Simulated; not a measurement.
# Converging the field response of a Li2Se (111) film, part 3 of 3

Aim: a convergence study of the equivalent conductor thickness of a Li2Se (111) film, with the cost of each setting.

Plane-wave DFT, PBE, built-in PAW (the session's first sound run).

So far, equivalent conductor thickness p/(ε₀AE) (Å): step 2 (single point, setting first choice, PBE) 8.91; step 17 (single point, box 26.7 Å (run 7), PBE) 8.91; step 18 (run, box 26.7 Å (run 6), PBE) 8.91; step 19 (LDA) 8.94; step 20 (r2SCAN) 8.69.

### 21. Run, box 26.7 Å (run 8)

This step: plane-wave DFT, PBE, norm-conserving.

The input, input.yaml:

```yaml
crystal:
  lattice:
    - [4.24264069, 0.0, 0.0]
    - [-2.12132034, 3.67423461, 0.0]
    - [0.0, 0.0, 26.6602540378]
  atoms:
    - { symbol: Li, position: [0.66666667, 0.33333333, 0.3375811794] }
    - { symbol: Se, position: [0.33333333, 0.66666667, 0.3700649435] }
    - { symbol: Li, position: [0.0, 0.0, 0.4025487076] }
    - { symbol: Li, position: [0.33333333, 0.66666667, 0.4675162359] }
    - { symbol: Se, position: [0.0, 0.0, 0.5] }
    - { symbol: Li, position: [0.66666667, 0.33333333, 0.5324837641] }
    - { symbol: Li, position: [0.0, 0.0, 0.5974512924] }
    - { symbol: Se, position: [0.66666667, 0.33333333, 0.6299350565] }
    - { symbol: Li, position: [0.33333333, 0.66666667, 0.6624188206] }
kpoints:
  mp_grid: { grid: [6, 6, 1] }
hamiltonian:
  xc: pbe
  pseudopotentials: { kind: nc }
scf:
  occupations: { method: fixed }
  convergence: { dr2_threshold: 1.0e-10 }
efield:
  axis: 3
  dipole_correction: true
  ramp_position: 0.97
  ramp_width: 0.06
  amplitude: 0.1
output:
  write_potential: true
  write_density: true
  volumetric_format: npy
```

The run is started by

```sh
$ dft run input.yaml --threads 2 --pin off --max-ram 3072MiB --backend cpu --events-out ev --progress --plain --runs-dir out
```

Numbers of over 12 decimals in the logs are rounded to 6 here.

The program printed:

```text
[...]
Crystal: 9 atoms, lattice volume = 415.592 Å³
Basis set: ecut = 1170.089609 eV, 37859 PW (Γ)
Bands: 42, of which v1, the nominal top of the filled ones, is band 33 counted from 1 (32 counted from 0)
Symmetry: 6 space group operations
k-points: 7 of 36 (time reversal used)
[...]
k-point 0: bands = [... 29 lower, -1.2027, -1.2027, -0.9885, -0.9885, 1.6288, 2.0935, 2.7199, 3.2608, ... 5 higher]
  k-point 1: bands = [... 29 lower, -1.6633, -1.4253, -1.3544, -1.1472, 1.9537, 2.3835, 3.0673, 3.6562, ... 5 higher]
  k-point 2: bands = [... 29 lower, -2.0007, -1.8003, -1.4645, -1.4557, 2.5422, 2.8716, 3.2366, 3.7396, ... 5 higher]
  k-point 6: bands = [... 29 lower, -2.5924, -2.0397, -1.9027, -1.7694, 3.5663, 3.7332, 4.0452, 4.6119, ... 5 higher]
[key lines of the parts left out:]
SCF converged after 13 iterations
Free energy (F): -11089.079674 eV
Fermi energy:    -0.988520 eV
Dipole field:    D = 0.033411 V/Å  (p = 0.076736 e·Å, saw-weighted, corrected)
```

It took 36 s on 2 threads of Arm Neoverse V1, shared host; peak memory 1.5 GiB.

The dipole corresponds to a conductor 8.908 Å thick, -0.07 % from the first choice, at 4.2 times its CPU time.

### 22. Single point, box 26.7 Å (run 9)

This step: plane-wave DFT, PBE, JTH PAW.

Edit input.yaml of step 21 so:

```diff
@@ -19,3 +19,3 @@
   xc: pbe
-  pseudopotentials: { kind: nc }
+  pseudopotentials: { kind: paw, source: jth }
 scf:
```

The program printed:

```text
[...]
k-point 0: bands = [... 14 lower, -1.6890, -1.6890, -1.4737, -1.4737, 1.1373, 1.6021, 2.2071, 2.7599, ... 5 higher]
  k-point 1: bands = [... 14 lower, -2.1510, -1.9128, -1.8415, -1.6332, 1.4616, 1.8912, 2.5507, 3.1619, ... 5 higher]
  k-point 2: bands = [... 14 lower, -2.4905, -2.2891, -1.9520, -1.9428, 2.0489, 2.3779, 2.7438, 3.2443, ... 5 higher]
  k-point 6: bands = [... 14 lower, -3.0831, -2.5289, -2.3920, -2.2594, 3.0718, 3.2385, 3.5521, 4.1212, ... 5 higher]
[key lines of the parts left out:]
SCF converged after 12 iterations
Free energy (F): -8966.441021 eV
Fermi energy:    -1.473697 eV
Dipole field:    D = 0.033464 V/Å  (p = 0.076858 e·Å, saw-weighted, corrected)
```

Run time: 30 s. Hardware: 2 threads; peak memory 1.8 GiB; 59 s of CPU time.

The dipole corresponds to a conductor 8.922 Å thick, +0.09 % from the first choice, at 3.5 times its CPU time.

### 23. The series together

Times are for 2 threads of Arm Neoverse V1, shared host. Results by setting:

| no. | setting | equivalent conductor thickness p/(ε₀AE) (Å) | time | memory (GiB) |
| --- | --- | --- | --- | --- |
| 1 | first choice | 8.914 | 8.8 s | 0.56 |
| 2 | cutoff 250 eV | 8.905 | 4.1 s | 0.40 |
| 3 | cutoff 330 eV | 8.913 | 5.9 s | 0.47 |
| 4 | cutoff 600 eV | 8.914 | 14 s | 0.82 |
| 5 | mesh 1x1 | 10.43 | 1.5 s | 0.38 |
| 6 | mesh 2x2 | 9.124 | 2 s | 0.49 |
| 7 | mesh 3x3 | 8.935 | 4.3 s | 0.50 |
| 8 | mesh 12x12 | 8.915 | 25 s | 0.71 |
| 9 | vacuum 10 Å | 8.900 | 6.1 s | 0.46 |
| 10 | vacuum 14 Å | 8.914 | 7.4 s | 0.51 |
| 11 | vacuum 26 Å | 8.914 | 11 s | 0.67 |
| 12 | field 0.005 V/Å | 8.912 | 8.4 s | 0.56 |
| 13 | field 0.03 V/Å | 8.912 | 8.4 s | 0.56 |
| 14 | field 0.3 V/Å | 8.931 | 8.9 s | 0.56 |
| 15 | SCF threshold 1e-04 eV | 8.921 | 8.3 s | 0.56 |
| 16 | SCF threshold 1e-06 eV | 8.913 | 7.9 s | 0.56 |
| 17 | SCF threshold 1e-08 eV | 8.914 | 8.2 s | 0.57 |
| 18 | LDA, built-in PAW (420 eV) | 8.942 | 8.2 s | 0.55 |
| 19 | r2SCAN, built-in PAW (500 eV) | 8.691 | 22 s | 1.2 |
| 20 | PBE, norm-conserving (1170 eV) | 8.908 | 36 s | 1.5 |
| 21 | PBE, JTH PAW (1170 eV) | 8.922 | 30 s | 1.8 |

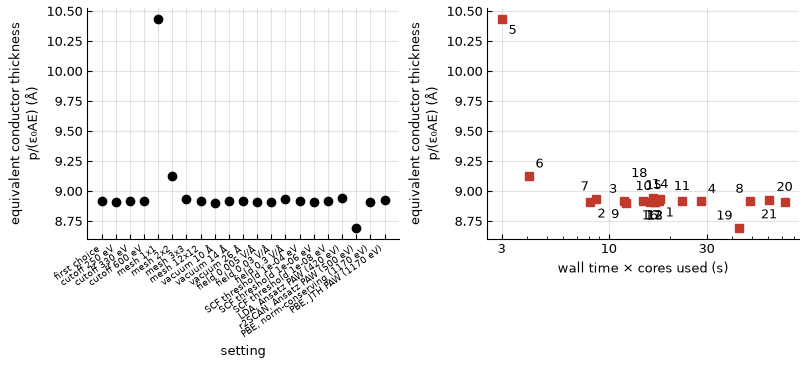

The series as plots; the last panel sets the first result against cost, with the runs numbered as in the table.

### 24. What came out

```yaml
equivalent_conductor_thickness_first_choice: 8.914 Å
equivalent_conductor_thickness_cutoff_600_ev: 8.914 Å
equivalent_conductor_thickness_mesh_1x1: 10.43 Å
equivalent_conductor_thickness_mesh_2x2: 9.124 Å
equivalent_conductor_thickness_vacuum_26_a: 8.914 Å
equivalent_conductor_thickness_lda_dft_paw_420_ev: 8.942 Å
equivalent_conductor_thickness_r2scan_dft_paw_500_ev: 8.691 Å
```

What this shows: The first choice gives 8.91 Å. Numerical settings off by more than 1 % against it: mesh 1x1 (+17.1 %) and mesh 2x2 (+2.4 %). The cheapest single change that stays within 0.5 % is cutoff 250 eV, at 46 % of the CPU time. Functionals and files move it by +0.3 % (LDA, built-in PAW (420 eV)), -2.5 % (r2SCAN, built-in PAW (500 eV)), -0.1 % (PBE, norm-conserving (1170 eV)) and +0.1 % (PBE, JTH PAW (1170 eV)). The film is symmetric and its atoms are held, so the dipole is the electronic response to the field alone. Times of a few seconds on a shared host rank the settings only roughly. In 2 runs of the series (cutoff 250 eV and vacuum 10 Å) the program warns that electrons reach the sawtooth's ramp, which makes dipole and work function less sure.

[Logs are printed without paths, hosts, clocks, repeated set-up lines and the standing remarks that a program may print on its own settings, such as how far it seeks lower states.]

[Hosts, paths, dates, database ids (printed as entryN), source tags and the programs' standing remarks are cut or masked in the printed files.]

[Maps of the electrostatic potential energy from the program leave out the sawtooth potential of an applied field or a dipole correction, so their vacuum need not be flat; planar profiles and work functions include it.]
